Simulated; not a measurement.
## BC$_{5}$: single-point calculation

The run: single-point calculation of BC$_{5}$ (P1, 12 atoms in the cell). Method and program: DFT PBE, scalar-relativistic, plane waves, PAW.

The structure was made by a generator, so it may or may not be a known phase. The run did not end well. Figures and captions count atoms from 1; the log counts them from 0 in places.

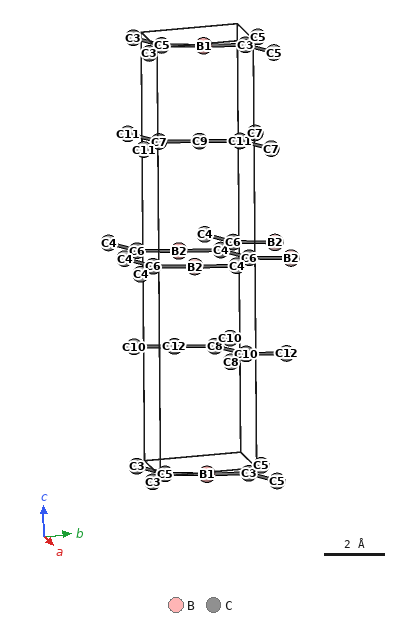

**Figure 1.** The structure as given in the input (ball-and-stick view of the cell of the calculation, seen slightly off an axis; neighbours outside the cell are drawn fainter; atoms are numbered from 1 in the order of the input). Near neighbours in the crystal (not all of them lie inside the picture): B has 2 C at 1.45 Å; C has 1 B at 1.45 Å and 2 C at 1.41 Å; C has 3 C at 1.40 to 1.47 Å; C has 2 C at 1.40 Å.

### Input
```yaml
crystal:
  lattice:
    - [2.4480159394, 0.0, 0.0]
    - [-1.2189109734, 3.6079750219, 0.0]
    - [-0.5184197448, -0.6287295279, 14.7131980749]
  atoms:
    - { symbol: B, position: [0.7246085814, 0.5283821616, 0.9842832329] }
    - { symbol: B, position: [0.1793154434, 0.3446896209, 0.4892189338] }
    - { symbol: C, position: [0.9265645975, 0.9306848191, 0.985900985], spin: 1.0 }
    - { symbol: C, position: [0.3812048084, 0.7469923706, 0.4906672193], spin: 1.0 }
    - { symbol: C, position: [0.5236122061, 0.1266191642, 0.9859000015], spin: 1.0 }
    - { symbol: C, position: [0.9782346929, 0.9428669534, 0.4906700851], spin: 1.0 }
    - { symbol: C, position: [0.4606791354, 0.101337613, 0.7598009219], spin: 1.0 }
    - { symbol: C, position: [0.3014170727, 0.6918445214, 0.2644557109], spin: 1.0 }
    - { symbol: C, position: [0.6557971809, 0.4898652812, 0.7600710063], spin: 1.0 }
    - { symbol: C, position: [0.911367468, 0.91501081, 0.2644171129], spin: 1.0 }
    - { symbol: C, position: [0.8507208179, 0.8782501414, 0.7598181146], spin: 1.0 }
    - { symbol: C, position: [0.1064779949, 0.3034565428, 0.264796676], spin: 1.0 }
basis:
  ecutwfc: 420
kpoints:
  mp_grid: { grid: [8, 6, 2] }
hamiltonian:
  xc: pbe
scf:
  occupations: { method: gaussian, width: 0.1 }
  lower_state_search: "off"
output:
  forces: true
  stress: true
  eigenvalues: true
  populations: true
magnetization:
  spin_polarized: true
```

Machine: 1 thread of Arm Neoverse V2, 24 GiB of memory available, shared host.

Command:
```bash
dft run input.yaml --threads 1 --pin off --max-ram 2560MiB --backend cpu --events-out ev --progress --plain --runs-dir out
```

### What the program printed
```
Engine: dft, aarch64-unknown-linux-gnu
Pseudopotentials: kind: paw
Pseudopotential: B, paw, valence charge 3, recommended cutoff 420 eV (normal), B.paw
Pseudopotential: C, paw, valence charge 4, recommended cutoff 420 eV (normal), C.paw
Functional definition: PBE
  parameter kappa = 0.804
  parameter beta = 0.06672455060314922
  exchange = pbe_x(kappa = kappa, mu = beta*pi^2/3)
  correlation = pbe_c(beta = beta)
Crystal: 12 atoms, lattice volume = 129.953 Å³
Basis set: ecut = 420 eV, 2543 PW (Γ), exchange–correlation on 36×54×200 points (8 copies of the dense FFT grid, shifted against one another)
Bands: 40, of which v1, the nominal top of the filled ones, is band 23 counted from 1 (22 counted from 0)
Symmetry: 1 space group operations
Space group: P1 (ITA 1), of the structure as read, at distance tolerance 5.1e-5 Å
Magnetic group: BNS 1.1 (UNI 1), of the structure as read, at distance tolerance 5.1e-5 Å
k-points: 52 of 96 (time reversal used)
Non-local potential: B, projectors of the file, l = 0: 2, l = 1: 2, l = 2: 1
Non-local potential: C, projectors of the file, l = 0: 2, l = 1: 2, l = 2: 1
PAW form: soft (Blöchl's): semilocal exchange-correlation on the pseudo side does not see the compensation charge
PAW one-centre angular grid: B, 110 points (default); XC on 64 Gauss nodes
PAW one-centre angular grid: C, 110 points (default); XC on 64 Gauss nodes
Starting moments: Σ|m| = 10 μB on 10 of 12 sites
Initial wavefunctions: pseudopotential atomic-orbital guess
Functional: x = pbe(κ = 0.804, μ = 0.2195149727645171), c = pbe(β = 0.06672455060314922)
SCF iter   1: F=—  HF=-2815.812960 eV  |F-HF|=—  |Δ(HF+E_count)|=         —  Δρ=9.69e-2 (↑5.91e-2 ↓9.69e-2)  dr2=2.80e1  dr2_m=3.43e0  M=1.729 μB ∫|m|=1.741 μB  β_m=0.30  ethr=3.10e-3  ⟨swp⟩=6.4  Hψ=18992  notcnv=0  defer=70
preconditioner: auto → Kerker (q_TF=auto, 2.295 Å⁻¹)  [metal: Δε(μ)=0.021 eV  Ē_g=15.336 eV  σ=0.100 eV  W_gap=0.12  n_scr=24 (ndim 8)  ℏωp=22.1 eV  f_vac=0.027  D(μ)=3.36/eV (n_scr^D=22)]
spin=Collinear: Kerker preconditioning applied to the charge; magnetization (m = ρ↑ − ρ↓) channel mixes plain (no charge-response kernel on spin).
SCF iter   2: F=—  HF=-2813.942758 eV  |F-HF|=—  |Δ(HF+E_count)|=    1.87e0  Δρ=7.01e-2 (↑4.18e-2 ↓7.01e-2)  dr2=1.34e1  dr2_m=1.83e0  M=1.298 μB ∫|m|=1.312 μB  β_m=0.30  ethr=3.10e-3  ⟨swp⟩=2.7  Hψ=7724  notcnv=0  defer=1022
SCF iter   3: F=—  HF=-2811.144506 eV  |F-HF|=—  |Δ(HF+E_count)|=    2.80e0  Δρ=3.72e-2 (↑2.84e-2 ↓3.72e-2)  dr2=1.61e0  dr2_m=1.06e0  M=0.874 μB ∫|m|=0.884 μB  β_m=0.30  ethr=3.10e-3  ⟨swp⟩=3.1  Hψ=8095  notcnv=0  defer=1038
SCF iter   4: F=—  HF=-2811.311362 eV  |F-HF|=—  |Δ(HF+E_count)|=   1.67e-1  Δρ=2.52e-2 (↑2.19e-2 ↓2.52e-2)  dr2=5.98e-1  dr2_m=6.21e-1  M=0.486 μB ∫|m|=0.511 μB  β_m=0.30  ethr=3.10e-3  ⟨swp⟩=2.5  Hψ=6844  notcnv=0  defer=1055
SCF iter   5: F=—  HF=-2811.469182 eV  |F-HF|=—  |Δ(HF+E_count)|=   1.58e-1  Δρ=1.79e-2 (↑1.79e-2 ↓1.79e-2)  dr2=1.54e-1  dr2_m=3.58e-1  M=0.319 μB ∫|m|=0.344 μB  β_m=0.30  ethr=1.30e-3  ⟨swp⟩=2.4  Hψ=4978  notcnv=0  defer=1057
SCF iter   6: F=—  HF=-2811.642878 eV  |F-HF|=—  |Δ(HF+E_count)|=   1.74e-1  Δρ=1.34e-2 (↑1.23e-2 ↓1.34e-2)  dr2=5.29e-2  dr2_m=1.91e-1  M=0.261 μB ∫|m|=0.286 μB  β_m=0.30  ethr=3.35e-4  ⟨swp⟩=1.9  Hψ=5692  notcnv=0  defer=1065
SCF iter   7: F=—  HF=-2811.727727 eV  |F-HF|=—  |Δ(HF+E_count)|=   8.48e-2  Δρ=9.55e-3 (↑9.13e-3 ↓9.55e-3)  dr2=2.54e-2  dr2_m=1.01e-1  M=0.228 μB ∫|m|=0.248 μB  β_m=0.30  ethr=1.15e-4  ⟨swp⟩=1.8  Hψ=4154  notcnv=0  defer=1063
Mixer restart at iter 7: flushing history
spin-set hold released at iteration 7 (site moments contracting): the magnetisation degrees of freedom join the quasi-Newton model from the next iteration; the mixer history was flushed
SCF iter   8: F=—  HF=-2811.771924 eV  |F-HF|=—  |Δ(HF+E_count)|=   4.42e-2  Δρ=7.05e-3 (↑6.56e-3 ↓7.05e-3)  dr2=2.32e-2  dr2_m=5.34e-2  M=0.209 μB ∫|m|=0.225 μB  β_m=0.65  ethr=5.53e-5  ⟨swp⟩=1.0  Hψ=3076  notcnv=0  defer=1063
SCF iter   9: F=—  HF=-2811.823310 eV  |F-HF|=—  |Δ(HF+E_count)|=   5.14e-2  Δρ=6.51e-4 (↑6.51e-4 ↓5.67e-4)  dr2=6.54e-3  dr2_m=1.76e-4  M=0.171 μB ∫|m|=0.176 μB  β_m=0.82  ethr=5.04e-5  ⟨swp⟩=2.1  Hψ=5160  notcnv=0  defer=1063
SCF iter  10: F=—  HF=-2811.824468 eV  |F-HF|=—  |Δ(HF+E_count)|=   1.16e-3  Δρ=4.11e-4 (↑3.46e-4 ↓4.11e-4)  dr2=3.53e-3  dr2_m=6.23e-5  M=0.185 μB ∫|m|=0.188 μB  β_m=0.91  ethr=1.42e-5  ⟨swp⟩=1.4  Hψ=4186  notcnv=0  defer=1063
SCF iter  11: F=—  HF=-2811.825000 eV  |F-HF|=—  |Δ(HF+E_count)|=   5.31e-4  Δρ=2.22e-4 (↑2.22e-4 ↓2.07e-4)  dr2=7.23e-4  dr2_m=7.03e-6  M=0.205 μB ∫|m|=0.211 μB  β_m=0.89  ethr=7.68e-6  ⟨swp⟩=2.2  Hψ=4839  notcnv=0  defer=1063
SCF iter  12: F=—  HF=-2811.824924 eV  |F-HF|=—  |Δ(HF+E_count)|=   7.59e-5  Δρ=1.19e-4 (↑1.19e-4 ↓9.10e-5)  dr2=8.29e-5  dr2_m=5.78e-6  M=0.210 μB ∫|m|=0.216 μB  β_m=0.95  ethr=1.57e-6  ⟨swp⟩=2.0  Hψ=4944  notcnv=0  defer=1063
SCF iter  13: F=—  HF=-2811.824939 eV  |F-HF|=—  |Δ(HF+E_count)|=   1.57e-5  Δρ=7.73e-5 (↑3.69e-5 ↓7.73e-5)  dr2=4.36e-5  dr2_m=2.25e-6  M=0.208 μB ∫|m|=0.214 μB  β_m=0.97  ethr=1.80e-7  ⟨swp⟩=2.1  Hψ=5466  notcnv=0  defer=1066
SCF iter  14: F=—  HF=-2811.824946 eV  |F-HF|=—  |Δ(HF+E_count)|=   6.20e-6  Δρ=3.54e-5 (↑1.81e-5 ↓3.54e-5)  dr2=1.57e-5  dr2_m=2.25e-7  M=0.206 μB ∫|m|=0.212 μB  β_m=0.99  ethr=9.47e-8  ⟨swp⟩=2.0  Hψ=4349  notcnv=0  defer=1066
SCF iter  15: F=—  HF=-2811.824945 eV  |F-HF|=—  |Δ(HF+E_count)|=   6.98e-7  Δρ=1.24e-5 (↑8.67e-6 ↓1.24e-5)  dr2=1.50e-6  dr2_m=1.93e-8  M=0.206 μB ∫|m|=0.212 μB  β_m=0.99  ethr=3.41e-8  ⟨swp⟩=1.6  Hψ=3655  notcnv=0  defer=1066
SCF iter  16: F=—  HF=-2811.824945 eV  |F-HF|=—  |Δ(HF+E_count)|=   9.12e-8  Δρ=3.96e-6 (↑3.42e-6 ↓3.96e-6)  dr2=6.89e-7  dr2_m=4.86e-9  M=0.206 μB ∫|m|=0.212 μB  β_m=1.00  ethr=3.26e-9  ⟨swp⟩=2.1  Hψ=4739  notcnv=0  defer=1066
SCF iter  17: F=—  HF=-2811.824945 eV  |F-HF|=—  |Δ(HF+E_count)|=   1.21e-8  Δρ=2.50e-6 (↑1.90e-6 ↓2.50e-6)  dr2=2.53e-7  dr2_m=9.78e-10  M=0.206 μB ∫|m|=0.212 μB  β_m=1.00  ethr=1.50e-9  ⟨swp⟩=1.0  Hψ=3056  notcnv=0  defer=1066
iter 18 did not close the SCF: its close was put off for a magnetic moment that had not settled (scf_convergence_deferred on its scf_iter line)
SCF iter  18: F=-2811.824945 eV  HF=-2811.824945 eV  |F-HF|=4.48e-8  |Δ(HF+E_count)|=   5.19e-9  Δρ=2.04e-6 (↑1.82e-6 ↓2.04e-6)  dr2=5.89e-8  dr2_m=3.74e-10  M=0.206 μB ∫|m|=0.212 μB  β_m=0.91  ethr=2.17e-10  ⟨swp⟩=15.8  Hψ=26933  notcnv=0
iter 19 did not close the SCF: its close was put off for a magnetic moment that had not settled (scf_convergence_deferred on its scf_iter line)
SCF iter  19: F=-2811.824945 eV  HF=-2811.824945 eV  |F-HF|=7.45e-9  |Δ(HF+E_count)|=   4.98e-9  Δρ=8.25e-7 (↑5.69e-7 ↓8.25e-7)  dr2=1.04e-8  dr2_m=1.47e-10  M=0.206 μB ∫|m|=0.212 μB  β_m=0.96  ethr=1.28e-10  ⟨swp⟩=2.2  Hψ=10938  notcnv=0
```

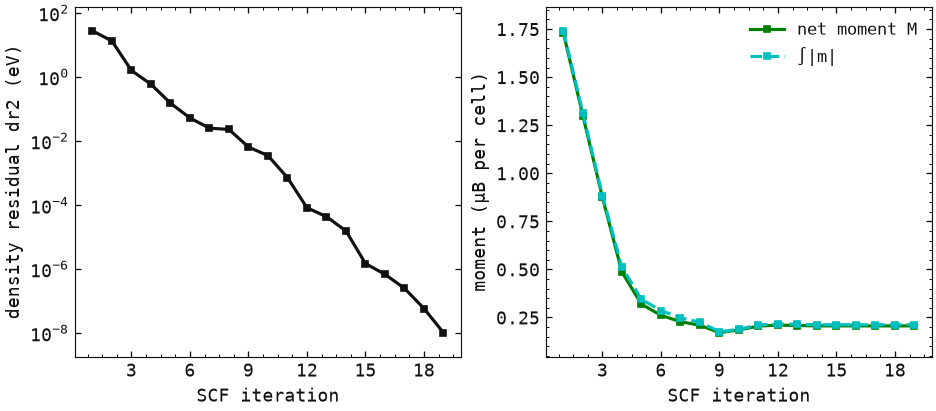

**Figure 2.** Convergence of the self-consistent field: density residual dr2 and magnetic moment against the SCF iteration. The run ended after 19 iterations. The net moment goes from 1.7 to 0.2 μB per cell.

```
Error: SIGTERM received: cancelled by the caller after 19 completed SCF iterations
```

### Outcome

```json
{"quantity": "outcome", "value": "stopped at the time limit"}
{"quantity": "space group (tolerance 0.01 Å)", "value": "P1 (1)"}
{"quantity": "wall time", "value": "72 s"}
{"quantity": "peak memory", "value": "0.58 GiB"}
```

The run was cut off by its time limit, so the output is incomplete.
